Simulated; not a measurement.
# Zr: a trial structure relaxed

Where does this trial cell of Zr go when cell and atoms are let free?

Method: DFT PBE, scalar-relativistic, plane waves, PAW.

## 1. The structure to begin with

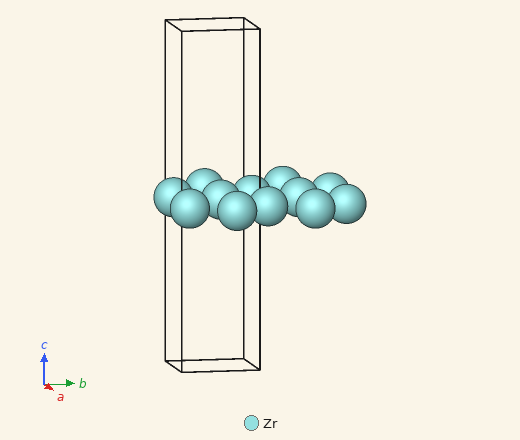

The starting structure, seen slightly off an axis (zirconium light teal). 2×2×1 cells are drawn. Atoms on the faces are drawn again on the opposite ones.

As a file:

```cif
data_structure
_symmetry_space_group_name_H-M 'P4/nmm:1'
_symmetry_Int_Tables_number 129
_cell_length_a 3.4795
_cell_length_b 3.4795
_cell_length_c 15.0000
_cell_angle_alpha 90.000
_cell_angle_beta 90.000
_cell_angle_gamma 90.000
_cell_volume 181.60
loop_
_atom_site_label
_atom_site_type_symbol
_atom_site_symmetry_multiplicity
_atom_site_Wyckoff_symbol
_atom_site_fract_x
_atom_site_fract_y
_atom_site_fract_z
_atom_site_occupancy
Zr1 Zr 2 c 0.50000 0.00000 0.49679 1
```

A structure generator made this guess: random sheet by layer group and Wyckoff sites. Its size is a rough estimate.

Only a and b are periodic; c spans vacuum, so the box's volume, pressure and space group aren't properties of the sheet.

## 2. A first look at the guess

Input file input.yaml:

```yaml
crystal:
  lattice:
    - [3.47946, 0.0, 0.0]
    - [0.0, 3.47946, 0.0]
    - [0.0, 0.0, 15.0]
  atoms:
    - { symbol: Zr, position: [0.5, 0.0, 0.49678509] }
    - { symbol: Zr, position: [0.0, 0.5, 0.50321491] }
  periodic: [true, true, false]
basis:
  ecutwfc: 420
kpoints:
  mp_grid: { grid: [6, 6, 1] }
hamiltonian:
  xc: pbe
scf:
  occupations: { method: gaussian, width: 0.1 }
  lower_state_search: "off"
output:
  forces: true
  stress: true
  eigenvalues: true
```

Started as:

```
dft run input.yaml --threads 1 --pin off --max-ram 2048MiB --backend cpu --events-out ev --progress --plain --runs-dir out
```

Log, cut to the lines that bear on the results:

```text
Warning: crystal.periodic: the lattice vector that does not repeat stood 0.000° off the slab's normal, 15.000 Å along it as the deck builds it. The run solves the slab on a vector along the normal, 23.993 Å long, with every atom where it was (on the deck's vector they left 14.90 Å outside [...]
Warning: RAYON_NUM_THREADS=1 ignored (pool sized by the plan → 1); use --threads N
[...]
Pseudopotentials: kind: paw
Pseudopotential: Zr, paw, valence charge 12, recommended cutoff 420 eV (normal), Zr.paw
Functional definition: PBE
[...]
Crystal: 2 atoms, lattice volume = 290.473 Å³
Basis set: ecut = 420 eV, 5653 PW (Γ), exchange–correlation on 48×48×324 points (8 copies of the dense FFT grid, shifted against one another)
Bands: 16, of which v1, the nominal top of the filled ones, is band 12 counted from 1 (11 counted from 0)
Symmetry: 16 space group operations
[...]
SCF iter   8: F=-8361.828427 eV  HF=-8361.828427 eV  |F-HF|=1.48e-7  |Δ(HF+E_count)|=   1.66e-6  Δρ=2.92e-6  dr2=2.07e-8  ethr=4.17e-10  ⟨swp⟩=13.2  Hψ=1058  notcnv=0
[...]
SCF converged after 8 iterations
Free energy (F): -8361.828427 eV
[...]
E sigma→0 (E₀):  -8361.804540 eV
Entropy (-TS):   -0.047774 eV (-23.887 meV/atom)
Fermi energy:    -4.451886 eV
[...]
--- Forces (eV/Å), atoms counted from 1 ---
  atom   1  Zr     0.00000000     0.00000000    -1.29134194
  atom   2  Zr    -0.00000000     0.00000000     1.29134194
[...]
--- 2D stress c σ (N/m, compression-positive) ---
       16.832655       0.000000       0.000000
        0.000000      16.832655       0.000000
        0.000000       0.000000       0.000000
  P = ½ c Tr σ = 16.8327 N/m
--- Band table (eV; the first three rows and the last of 10) ---
  k-point 0: bands = ["-53.0795", "-51.6124", "-32.2087", "-32.2087", "-31.0476", "-29.8867", "-28.8237", "-28.8237", "-9.1532", "-7.5510", "-6.9914", "-5.5215", "-4.2967", "-4.2967", "-3.8070", "-0.3193"]
[...]
```

Run time: 14 s. Hardware: 1 thread of Intel Xeon Platinum 8175M at 2.50GHz (Skylake/Cascade Lake), shared host; peak memory 0.49 GiB.

The probe gives largest force 1.29 eV/Å, gap on this mesh none (metal). A cheap, loose relaxation comes first.

## 3. Rough relaxation on the coarse mesh

Changes to input.yaml since step 2:

```diff
@@ -22 +22,6 @@
   eigenvalues: true
+relax:
+  adjacent_minimum: "off"
+  f_tol: 0.04
+  max_steps: 70
+  cell: { stress_2d_tol: 0.16 }
```

Started as:

```
dft run input.yaml --threads 1 --pin off --max-ram 2048MiB --backend cpu --events-out ev --progress --plain --runs-dir out
```

Log:

```text
Warning: crystal.periodic: the lattice vector that does not repeat stood 0.000° off the slab's normal, 15.000 Å along it as the deck builds it. The run solves the slab on a vector along the normal, 23.993 Å long, with every atom where it was (on the deck's vector they left 14.90 Å outside them, and the widest stretch free of ions among them is 0.10 Å). A fractional position that the run reports is one of the run's cell, which starts as this one, and not of the deck's: it goes into a deck with that cell's vectors. The slab on that cell runs as it stands in a deck that lists each atom with its symbol and moment, types crystal.periodic and leaves out crystal.checkpoint, crystal.saddle_side, crystal.structure_sha256, crystal.space_group, crystal.setting, crystal.reduce_to_primitive, crystal.supercell, crystal.defects and each atom's wyckoff. Where those keys changed the vectors of the plane, lay the indices of each lattice_plane and lattice_line anew on these rows. Along the normal they count this vector already. An outside_sphere can name other atoms there (type this run's as sites). In the order of the run's atom list the slab is: crystal.lattice: [[3.47946, 0.0, 0.0], [0.0, 3.47946, 0.0], [0.0, 0.0, 23.9928946]]; position: [0.5, 0.0, 0.3105826318263408]; position: [0.0, 0.5, 0.3146024594298014];
Warning: RAYON_NUM_THREADS=1 ignored (pool sized by the plan → 1); use --threads N
crystal.periodic: the lattice vector that does not repeat stood 0.000° off the slab's normal, 15.000 Å along it as the deck builds it. The run solves the slab on a vector along the normal, 23.993 Å long, with every atom where it was (on the deck's vector they left 14.90 Å outside them, and the widest stretch free of ions among them is 0.10 Å). A fractional position that the run reports is one of the run's cell, which starts as this one, and not of the deck's: it goes into a deck with that cell's vectors. The slab on that cell runs as it stands in a deck that lists each atom with its symbol and moment, types crystal.periodic and leaves out crystal.checkpoint, crystal.saddle_side, crystal.structure_sha256, crystal.space_group, crystal.setting, crystal.reduce_to_primitive, crystal.supercell, crystal.defects and each atom's wyckoff. Where those keys changed the vectors of the plane, lay the indices of each lattice_plane and lattice_line anew on these rows. Along the normal they count this vector already. An outside_sphere can name other atoms there (type this run's as sites). In the order of the run's atom list the slab is: crystal.lattice: [[3.47946, 0.0, 0.0], [0.0, 3.47946, 0.0], [0.0, 0.0, 23.9928946]]; position: [0.5, 0.0, 0.3105826318263408]; position: [0.0, 0.5, 0.3146024594298014];
Engine: dft, x86_64-unknown-linux-gnu
[... 3 set-up lines as earlier in the session ...]
  parameter kappa = 0.804
  parameter beta = 0.06672455060314922
  exchange = pbe_x(kappa = kappa, mu = beta*pi^2/3)
  correlation = pbe_c(beta = beta)
Crystal: 2 atoms, lattice volume = 290.473 Å³
Basis set: ecut = 420 eV, 5653 PW (Γ), exchange–correlation on 48×48×324 points (8 copies of the dense FFT grid, shifted against one another)
Bands: 16, of which v1, the nominal top of the filled ones, is band 12 counted from 1 (11 counted from 0)
[... 1 set-up line as earlier in the session ...]
Space group: P4/nmm (ITA 129), of the structure as read, at distance tolerance 6.6e-5 Å
k-points: 10 of 36
Non-local potential: Zr, projectors of the file, l = 0: 3, l = 1: 2, l = 2: 2, l = 3: 2
PAW form: soft (Blöchl's): semilocal exchange-correlation on the pseudo side does not see the compensation charge
PAW one-centre angular grid: Zr, 590 points (default); XC on 64 Gauss nodes
Initial density: superposition of atomic densities (neutral atoms: chi_scale 0, normalization atom), corrected by the library's trained network
Initial wavefunctions: pseudopotential atomic-orbital guess
Functional: x = pbe(κ = 0.804, μ = 0.2195149727645171), c = pbe(β = 0.06672455060314922)
SCF iter   1: F=—  HF=-8361.842429 eV  |F-HF|=—  |Δ(HF+E_count)|=         —  Δρ=4.11e-3  dr2=7.67e-2  ethr=1.77e-3  ⟨swp⟩=10.3  Hψ=1237  notcnv=0
preconditioner: auto → LDOS  [metal: Δε(μ)=0.070 eV  Ē_g=3.080 eV  σ=0.100 eV  W_gap=0.34  n_scr=12 (ndim 8)  ℏωp=6.2 eV  f_vac=0.765  D(μ)=8.91/eV (n_scr^D=60)  β→1.0]
SCF iter   2: F=—  HF=-8361.821027 eV  |F-HF|=—  |Δ(HF+E_count)|=   2.14e-2  Δρ=2.01e-3  dr2=9.55e-3  ethr=3.19e-4  ⟨swp⟩=3.9  Hψ=457  notcnv=0
SCF iter   3: F=—  HF=-8361.828514 eV  |F-HF|=—  |Δ(HF+E_count)|=   7.49e-3  Δρ=1.08e-3  dr2=3.88e-3  ethr=3.98e-5  ⟨swp⟩=4.1  Hψ=465  notcnv=0
SCF iter   4: F=—  HF=-8361.827968 eV  |F-HF|=—  |Δ(HF+E_count)|=   5.47e-4  Δρ=4.12e-4  dr2=4.32e-4  ethr=1.62e-5  ⟨swp⟩=2.9  Hψ=301  notcnv=0
SCF iter   5: F=—  HF=-8361.828232 eV  |F-HF|=—  |Δ(HF+E_count)|=   2.64e-4  Δρ=1.48e-4  dr2=4.68e-5  ethr=1.80e-6  ⟨swp⟩=4.1  Hψ=359  notcnv=0
SCF iter   6: F=—  HF=-8361.828410 eV  |F-HF|=—  |Δ(HF+E_count)|=   1.78e-4  Δρ=4.39e-5  dr2=1.99e-6  ethr=1.95e-7  ⟨swp⟩=3.7  Hψ=336  notcnv=0
SCF iter   7: F=—  HF=-8361.828425 eV  |F-HF|=—  |Δ(HF+E_count)|=   1.51e-5  Δρ=1.10e-5  dr2=2.26e-7  ethr=8.29e-9  ⟨swp⟩=3.6  Hψ=360  notcnv=0
SCF iter   8: F=-8361.828427 eV  HF=-8361.828427 eV  |F-HF|=1.48e-7  |Δ(HF+E_count)|=   1.66e-6  Δρ=2.82e-6  dr2=1.92e-8  ethr=4.17e-10  ⟨swp⟩=12.7  Hψ=1041  notcnv=0
SCF 1 converged in 8 iterations: F = -8361.828427 eV  dr2 = 1.92e-8
relax step   1: F+E_penalty+E_count = -8361.82842689 eV  Δ(F+E_penalty+E_count) = +0.000e0 eV  max|allowed force component| = 1.291e0 eV/Å  Δτ_max = 0.0000 Å  P = +16.833 N/m  Ω = 290.473 Å³  fix = [c, alpha, beta]  reactions: c +0.000 N/m  (8 SCF iters, dr2 threshold 1.00e-7 eV, accepted)
Crystal: 2 atoms, lattice volume = 319.582 Å³
Basis set: ecut = 420 eV, 6201 PW (Γ), exchange–correlation on 48×48×324 points (8 copies of the dense FFT grid, shifted against one another)
Initial density: handed on by an earlier stage of this run
Initial wavefunctions: those handed on with the density
SCF iter   1: F=—  HF=-8363.327585 eV  |F-HF|=—  |Δ(HF+E_count)|=         —  Δρ=9.61e-3  dr2=8.66e-1  ethr=3.10e-3  ⟨swp⟩=10.9  Hψ=1235  notcnv=0
preconditioner: auto → LDOS  [metal: Δε(μ)=0.026 eV  Ē_g=2.582 eV  σ=0.100 eV  W_gap=0.15  n_scr=24 (ndim 8)  ℏωp=5.9 eV  f_vac=0.767  D(μ)=6.62/eV (n_scr^D=42)  β→1.0]
SCF iter   2: F=—  HF=-8363.172549 eV  |F-HF|=—  |Δ(HF+E_count)|=   1.55e-1  Δρ=4.79e-3  dr2=8.21e-2  ethr=3.10e-3  ⟨swp⟩=2.9  Hψ=343  notcnv=0
SCF iter   3: F=—  HF=-8363.180299 eV  |F-HF|=—  |Δ(HF+E_count)|=   7.75e-3  Δρ=1.26e-3  dr2=1.58e-2  ethr=3.42e-4  ⟨swp⟩=3.3  Hψ=333  notcnv=0
SCF iter   4: F=—  HF=-8363.180976 eV  |F-HF|=—  |Δ(HF+E_count)|=   6.78e-4  Δρ=6.06e-4  dr2=2.65e-3  ethr=6.58e-5  ⟨swp⟩=2.4  Hψ=239  notcnv=0
SCF iter   5: F=—  HF=-8363.180884 eV  |F-HF|=—  |Δ(HF+E_count)|=   9.22e-5  Δρ=2.77e-4  dr2=2.58e-4  ethr=1.11e-5  ⟨swp⟩=3.2  Hψ=311  notcnv=0
SCF iter   6: F=—  HF=-8363.180931 eV  |F-HF|=—  |Δ(HF+E_count)|=   4.63e-5  Δρ=1.15e-4  dr2=5.67e-5  ethr=1.07e-6  ⟨swp⟩=2.8  Hψ=297  notcnv=0
SCF iter   7: F=—  HF=-8363.181147 eV  |F-HF|=—  |Δ(HF+E_count)|=   2.16e-4  Δρ=4.44e-5  dr2=3.06e-6  ethr=2.36e-7  ⟨swp⟩=3.1  Hψ=323  notcnv=0
SCF iter   8: F=—  HF=-8363.181155 eV  |F-HF|=—  |Δ(HF+E_count)|=   8.58e-6  Δρ=1.26e-5  dr2=3.22e-7  ethr=1.28e-8  ⟨swp⟩=3.3  Hψ=310  notcnv=0
iter 9 did not close the SCF: its close was put off until two iterations running show no level that it waits for move by more than its bar (scf_convergence_deferred on its scf_iter line)
SCF iter   9: F=-8363.181156 eV  HF=-8363.181156 eV  |F-HF|=6.33e-8  |Δ(HF+E_count)|=   6.17e-7  Δρ=4.08e-6  dr2=3.01e-8  ethr=8.33e-10  ⟨swp⟩=10.5  Hψ=916  notcnv=0
SCF iter  10: F=-8363.181156 eV  HF=-8363.181156 eV  |F-HF|=6.53e-9  |Δ(HF+E_count)|=   6.09e-8  Δρ=8.06e-7  dr2=7.22e-10  ethr=1.26e-10  ⟨swp⟩=2.7  Hψ=561  notcnv=0
the search or the solves at the SCF's close seem to have found levels that the self-consistency loop had missed (the run counts 1). By its estimate they hold under 1e-12 electrons; where the run keeps them, the occupations were computed again with them
SCF 2 converged in 10 iterations: F = -8363.181156 eV  dr2 = 7.22e-10
relax step   2: F+E_penalty+E_count = -8363.18115600 eV  Δ(F+E_penalty+E_count) = -1.353e0 eV  max|allowed force component| = 1.144e0 eV/Å  Δτ_max = 0.1404 Å  P = +6.330 N/m  Ω = 319.582 Å³  energy of the carried Pulay correction = -1.269e-3 eV  fix = [c, alpha, beta]  reactions: c +0.000 N/m  (10 SCF iters, dr2 threshold 2.00e-7 eV, accepted)
Crystal: 2 atoms, lattice volume = 327.685 Å³
Basis set: ecut = 420 eV, 6409 PW (Γ), exchange–correlation on 48×48×324 points (8 copies of the dense FFT grid, shifted against one another)
iter 1 solved again at ethr=1.36e-3 eV; its pass at ethr=3.10e-3 eV (dr2=3.26e-1 eV) is discarded
SCF iter   1: F=—  HF=-8363.851095 eV  |F-HF|=—  |Δ(HF+E_count)|=         —  Δρ=7.88e-3  dr2=3.27e-1  ethr=1.36e-3  ⟨swp⟩=1.9  Hψ=1357  notcnv=0
preconditioner: auto → LDOS  [metal: Δε(μ)=0.056 eV  Ē_g=2.425 eV  σ=0.100 eV  W_gap=0.29  n_scr=24 (ndim 8)  ℏωp=5.8 eV  f_vac=0.752  D(μ)=8.60/eV (n_scr^D=60)  β→1.0]
SCF iter   2: F=—  HF=-8363.811089 eV  |F-HF|=—  |Δ(HF+E_count)|=   4.00e-2  Δρ=3.74e-3  dr2=6.82e-2  ethr=1.36e-3  ⟨swp⟩=3.6  Hψ=369  notcnv=0
SCF iter   3: F=—  HF=-8363.809946 eV  |F-HF|=—  |Δ(HF+E_count)|=   1.14e-3  Δρ=1.08e-3  dr2=6.13e-3  ethr=2.84e-4  ⟨swp⟩=3.0  Hψ=364  notcnv=0
SCF iter   4: F=—  HF=-8363.811940 eV  |F-HF|=—  |Δ(HF+E_count)|=   1.99e-3  Δρ=4.07e-4  dr2=6.00e-4  ethr=2.55e-5  ⟨swp⟩=3.3  Hψ=354  notcnv=0
SCF iter   5: F=—  HF=-8363.812046 eV  |F-HF|=—  |Δ(HF+E_count)|=   1.06e-4  Δρ=9.04e-5  dr2=3.00e-5  ethr=2.50e-6  ⟨swp⟩=2.7  Hψ=290  notcnv=0
SCF iter   6: F=—  HF=-8363.812307 eV  |F-HF|=—  |Δ(HF+E_count)|=   2.62e-4  Δρ=2.11e-5  dr2=1.25e-6  ethr=1.25e-7  ⟨swp⟩=3.7  Hψ=330  notcnv=0
SCF iter   7: F=-8363.812314 eV  HF=-8363.812314 eV  |F-HF|=4.57e-7  |Δ(HF+E_count)|=   6.42e-6  Δρ=5.55e-6  dr2=7.53e-8  ethr=8.33e-10  ⟨swp⟩=11.7  Hψ=1023  notcnv=0
SCF 3 converged in 7 iterations: F = -8363.812314 eV  dr2 = 7.53e-8
relax step   3: F+E_penalty+E_count = -8363.81231402 eV  Δ(F+E_penalty+E_count) = -6.312e-1 eV  max|allowed force component| = 1.252e0 eV/Å  Δτ_max = 0.1950 Å  P = +1.247 N/m  Ω = 327.685 Å³  energy of the carried Pulay correction = -1.602e-3 eV  fix = [c, alpha, beta]  reactions: c +0.000 N/m  (7 SCF iters, dr2 threshold 2.00e-7 eV, accepted)
Crystal: 2 atoms, lattice volume = 328.877 Å³
Basis set: ecut = 420 eV, 6425 PW (Γ), exchange–correlation on 48×48×324 points (8 copies of the dense FFT grid, shifted against one another)
iter 1 solved again at ethr=4.35e-4 eV; its pass at ethr=3.10e-3 eV (dr2=1.04e-1 eV) is discarded
SCF iter   1: F=—  HF=-8364.349756 eV  |F-HF|=—  |Δ(HF+E_count)|=         —  Δρ=6.87e-3  dr2=1.05e-1  ethr=4.35e-4  ⟨swp⟩=1.8  Hψ=1333  notcnv=0
preconditioner: auto → LDOS  [metal: Δε(μ)=0.020 eV  Ē_g=2.356 eV  σ=0.100 eV  W_gap=0.11  n_scr=24 (ndim 8)  ℏωp=5.8 eV  f_vac=0.738  D(μ)=4.78/eV (n_scr^D=12)  β→1.0]
SCF iter   2: F=—  HF=-8364.350822 eV  |F-HF|=—  |Δ(HF+E_count)|=   1.07e-3  Δρ=2.51e-3  dr2=2.59e-2  ethr=4.35e-4  ⟨swp⟩=2.7  Hψ=339  notcnv=0
SCF iter   3: F=—  HF=-8364.344531 eV  |F-HF|=—  |Δ(HF+E_count)|=   6.29e-3  Δρ=1.25e-3  dr2=7.09e-3  ethr=1.08e-4  ⟨swp⟩=2.9  Hψ=332  notcnv=0
SCF iter   4: F=—  HF=-8364.343678 eV  |F-HF|=—  |Δ(HF+E_count)|=   8.52e-4  Δρ=5.22e-4  dr2=8.55e-4  ethr=2.95e-5  ⟨swp⟩=3.3  Hψ=308  notcnv=0
SCF iter   5: F=—  HF=-8364.343495 eV  |F-HF|=—  |Δ(HF+E_count)|=   1.83e-4  Δρ=1.15e-4  dr2=4.92e-5  ethr=3.56e-6  ⟨swp⟩=2.6  Hψ=293  notcnv=0
SCF iter   6: F=—  HF=-8364.343689 eV  |F-HF|=—  |Δ(HF+E_count)|=   1.94e-4  Δρ=2.05e-5  dr2=1.88e-6  ethr=2.05e-7  ⟨swp⟩=2.3  Hψ=270  notcnv=0
SCF iter   7: F=-8364.343689 eV  HF=-8364.343689 eV  |F-HF|=5.59e-8  |Δ(HF+E_count)|=   1.00e-7  Δρ=2.12e-6  dr2=1.21e-8  ethr=8.33e-10  ⟨swp⟩=8.7  Hψ=1047  notcnv=0
the search or the solves at the SCF's close seem to have found levels that the self-consistency loop had missed (the run counts 3). By its estimate they hold under 1e-12 electrons; where the run keeps them, the occupations were computed again with them
SCF 4 converged in 7 iterations: F = -8364.343689 eV  dr2 = 1.21e-8
relax step   4: F+E_penalty+E_count = -8364.34368871 eV  Δ(F+E_penalty+E_count) = -5.314e-1 eV  max|allowed force component| = 1.001e0 eV/Å  Δτ_max = 0.1951 Å  P = -2.033 N/m  Ω = 328.877 Å³  energy of the carried Pulay correction = -1.650e-3 eV  fix = [c, alpha, beta]  reactions: c -0.000 N/m  (7 SCF iters, dr2 threshold 2.00e-7 eV, accepted)
Step failed. What follows is not a result of the run: it is the report of the last solve that finished, which converged after 7 SCF iterations.
Free energy (F): -8364.343689 eV
Harris-Foulkes:  -8364.343689 eV  (|F-HF|=5.59e-8)
Internal energy: -8364.319505 eV  (E = F + TS)
E sigma→0 (E₀):  -8364.331597 eV
Entropy (-TS):   -0.024184 eV (-12.092 meV/atom)
Fermi energy:    -3.476110 eV
--- Per-component energies (eV) ---
  E_band       = -605.925937
  E_kinetic    = 662.798916
  E_local      = -20835.757500  (includes V_loc(G=0)·N_el)
  E_nonlocal   = 164.343708
  E_hartree    = 9970.996926
  E_xc         = -319.793655
  E_vxc        = -377.151110  (∫ρ·V_xc dr)
  E_paw        = -5909.101189  (= ΣΔE_a)
  E_vpaw       = -162.151241  (= ΣTr[D̂ρ^β])
  E_aug_tail   = 0.000084  (compensation charges beyond the density's cutoff)
  E_ewald      = 7902.193205
  E_smearing   = -0.024184  (= −TS)
  E_closure    = 0.000000  (closes the sum)
  Σ components = -8364.343689   (vs F -8364.343689, Δ=0.00e0)
--- Forces (eV/Å), atoms counted from 1 ---
  atom   1  Zr    -0.00000000     0.00000000    -1.00103912
  atom   2  Zr    -0.00000000     0.00000000     1.00103912
  max |Σ_I F_I| component: 2.58e-25 eV/Å
--- 2D stress c σ (N/m, compression-positive) ---
       -2.048586      -0.000000      -0.000000
       -0.000000      -2.048586      -0.000000
       -0.000000      -0.000000      -0.000000
  P = ½ c Tr σ = -2.0486 N/m
--- Band table (eV; the first three rows and the last of 10) ---
  k-point 0: bands = ["-52.2335", "-51.9090", "-30.4609", "-30.4609", "-30.3623", "-30.2026", "-29.5689", "-29.5689", "-7.0611", "-5.7494", "-4.4208", "-3.1931", "-2.6880", "-2.6261", "-1.4971", "-1.4971"]
  k-point 1: bands = ["-52.2104", "-51.9293", "-30.5375", "-30.4023", "-30.3969", "-30.1029", "-29.6296", "-29.6122", "-6.6482", "-5.4720", "-4.4389", "-3.5030", "-3.1351", "-2.4275", "-1.8961", "-1.4004"]
  k-point 2: bands = ["-52.1482", "-51.9857", "-30.6073", "-30.4886", "-30.2411", "-29.9521", "-29.7948", "-29.7095", "-5.6735", "-5.2730", "-3.8638", "-3.8548", "-3.7276", "-2.7514", "-1.9058", "-0.8778"]
  k-point 9: bands = ["-52.0569", "-52.0569", "-30.7308", "-30.7308", "-30.2646", "-30.2646", "-29.5221", "-29.5221", "-4.2468", "-4.2468", "-2.9523", "-2.9523", "-2.7020", "-2.7020", "-1.1946", "-1.1946"]
  the weakly bound empty levels are not read free of the cell's end (walk_step)
End of that report.
Error: this geometry's ions and any external_charges that add to its thickness leave 10.45 Å inside the cut of a slab, less than keeps its energies, forces and levels apart from the length of the vector that does not repeat. The run stands on 24.0 Å: of a walk, start a new run from the last geometry that it wrote, on the cell written with it and without its state (checkpoint.read): that run sets the vector longer where half of it is under 11.4 Å longer than that thickness; else type it 27.0 Å high, and each fraction along it times the written length over the new; of a band, list its images (neb.initial_path)
```

Wall time 26 s (1 thread of Intel Xeon Platinum 8175M at 2.50GHz (Skylake/Cascade Lake), shared host); peak memory 0.51 GiB.

The run ended with an error.

## 4. Another rough relaxation

The last step of the unfinished run is taken as the new start.

Input file input.yaml:

```yaml
crystal:
  lattice:
    - [3.7023340717, 0.0, 0.0]
    - [0.0, 3.7023340717, 0.0]
    - [0.0, 0.0, 23.9928946]
  atoms:
    - { symbol: Zr, position: [0.5, 1.0, 0.2884689308] }
    - { symbol: Zr, position: [0.0, 0.5, 0.3367161605] }
  periodic: [true, true, false]
basis:
  ecutwfc: 420
kpoints:
  mp_grid: { grid: [6, 6, 1] }
hamiltonian:
  xc: pbe
scf:
  occupations: { method: gaussian, width: 0.1 }
  lower_state_search: "off"
output:
  forces: true
  stress: true
  eigenvalues: true
relax:
  adjacent_minimum: "off"
  f_tol: 0.04
  max_steps: 70
  cell: { stress_2d_tol: 0.16 }
```

Started as:

```
dft run input.yaml --threads 1 --pin off --max-ram 2048MiB --backend cpu --events-out ev --progress --plain --runs-dir out
```

Log, cut to the lines that bear on the results:

```text
[...]
relax step  10: F+E_penalty+E_count = -8366.14769133 eV  Δ(F+E_penalty+E_count) = +6.720e-4 eV  max|allowed force component| = 1.717e-3 eV/Å  Δτ_max = 0.0000 Å  P = -0.012 N/m  Ω = 234.805 Å³  fix = [c, alpha, beta]  reactions: c +0.000 N/m  stress off target by 1.15e-2 N/m on what of the [...]
SCF converged after 5 iterations
Free energy (F): -8366.147691 eV
[...]
E sigma→0 (E₀):  -8366.141756 eV
[...]
  F+E_penalty+E_count = -8366.14769133 eV   max|allowed force component| = 1.717e-3 eV/Å   (the final SCF, on the basis selected at the relaxed cell)
  cell:  # Å, volume = 234.8045 Å³
    - [2.9985182682318423, 2.8181300419283742e-33, 0.0]
    - [2.8181300419283742e-33, 2.998518268231842, 0.0]
    - [0.0, 0.0, 26.115181393868177]
  atoms:
    - { symbol: Zr, position: [0.5, 1.0, 0.24575487553892292] }
    - { symbol: Zr, position: [0.0, 0.5, 0.32862367365906436] }
```

Run time: 65 s. Hardware: 1 thread of Intel Xeon Platinum 8175M at 2.50GHz (Skylake/Cascade Lake), shared host; peak memory 0.55 GiB.

(Continued in part 2 of 4.)
